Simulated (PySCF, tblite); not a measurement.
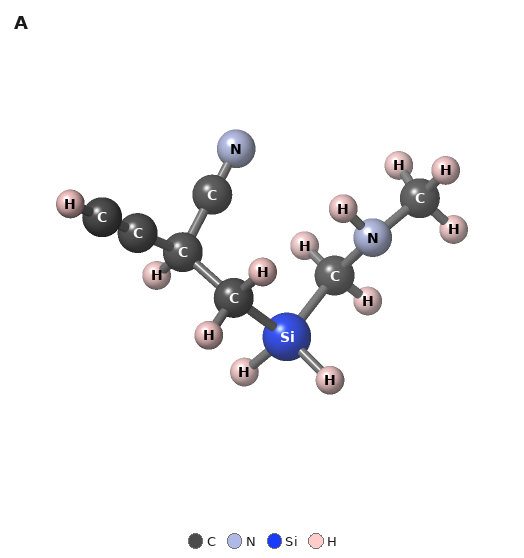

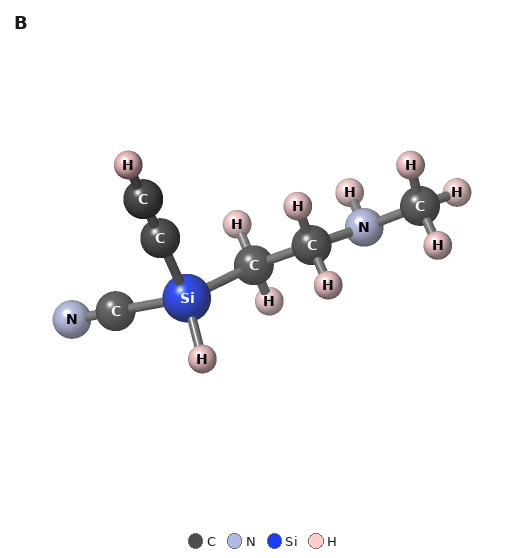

Two related species, optimised with GFN2-xTB; properties computed with PySCF 2.14.0. Both: charge 0, singlet.

Identify both.

A is C7H12N2Si (C#C[C@@H](C#N)C[SiH2]CNC), B is C6H10N2Si (C#C[Si@@H](C#N)CCNC).

Compare them. With PBE0/pcSseg-1: dipole moment (D), HOMO–LUMO gap (eV), HOMO energy (Kohn–Sham orbital) (eV), shielding of Si (ppm), Hirshfeld charge of Si (e), IAO charge of Si (e). With GFN2-xTB: mean Si–C length (Å), mean Si–H length (Å).

```
                            quantity      A      B
                   dipole moment (D)   2.46   4.63
                  HOMO–LUMO gap (eV)   6.39   5.94
HOMO energy (Kohn–Sham orbital) (eV)  −6.37  −6.69
               shielding of Si (ppm)  390.3  418.5
          Hirshfeld charge of Si (e)   0.34   0.43
                IAO charge of Si (e)   0.76   0.93
                mean Si–C length (Å)  1.908  1.875
                mean Si–H length (Å)  1.468  1.467
```

Each is one conformer, and GFN2-xTB frequency runs at these geometries show minima.

The geometry is semi-empirical. Around Si such bond lengths and angles can be off by a tenth of an ångström or more and by several degrees, and values that hang on the shape move with them.

Wall time of the runs with 19 to 22 atoms in the input: PBE0/pcSseg-1 NMR shielding in PySCF (2 runs), 48 to 67 s each. They ran on one thread of Arm Neoverse V2. Each time covers all that its run computed. The hosts were shared, so the times are rough.
